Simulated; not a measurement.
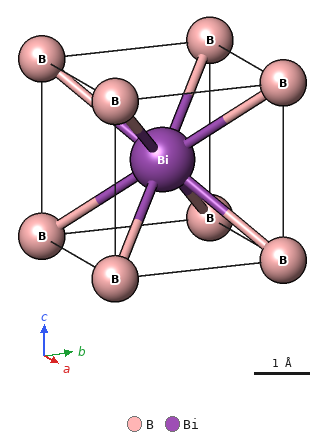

Lattice vibrations of solid BiB (a generated structure) at a fixed volume, at the zone centre. The picture is a ball-and-stick view of the cell of the calculation, seen slightly off an axis.

Method: DFT PBEsol, scalar-relativistic, plane waves, PAW.

Input file:
```yaml
crystal:
  lattice:
    - [3.3726, 0.0, 0.0]
    - [0.0, 3.3726, 0.0]
    - [0.0, 0.0, 3.3726]
  atoms:
    - { symbol: B, position: [0.0, 0.0, 0.0] }
    - { symbol: Bi, position: [0.5, 0.5, 0.5] }
basis:
  ecutwfc: 420
kpoints:
  mp_grid: { grid: [12, 12, 12] }
hamiltonian:
  xc: pbesol
scf:
  occupations: { method: fermi_dirac, width: 0.15 }
output:
  eigenvalues: true
phonons:
  method: dfpt
  eigenvectors: true
```

Run as
```bash
dft run input.yaml --threads 1 --pin off --max-ram 1228MiB --backend cpu --events-out ev --progress --plain --runs-dir out
```

The frequencies depend somewhat on the k-mesh and the smearing.

### List the optical modes.

The calculation's cell holds 2 atoms, so there are 3 optical modes, in 1 level. The optical modes span T₁u. One level is unstable (imaginary frequency).

```
level  symmetry  frequency (cm⁻¹)         activity
    1       T₁u               85i  infrared-active
```

The crystal is a metal, so free carriers screen the infrared response.

The modes drawn as arrows (one member of each degenerate set):

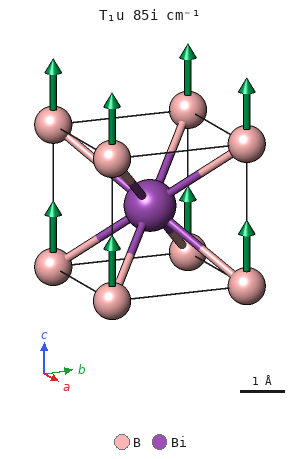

Timing: the PBEsol phonon run behind this took 50 s (wall time) on one thread of Arm Neoverse N1, with a peak memory of 0.6 GiB. The host was shared with other jobs. The program was a development build.
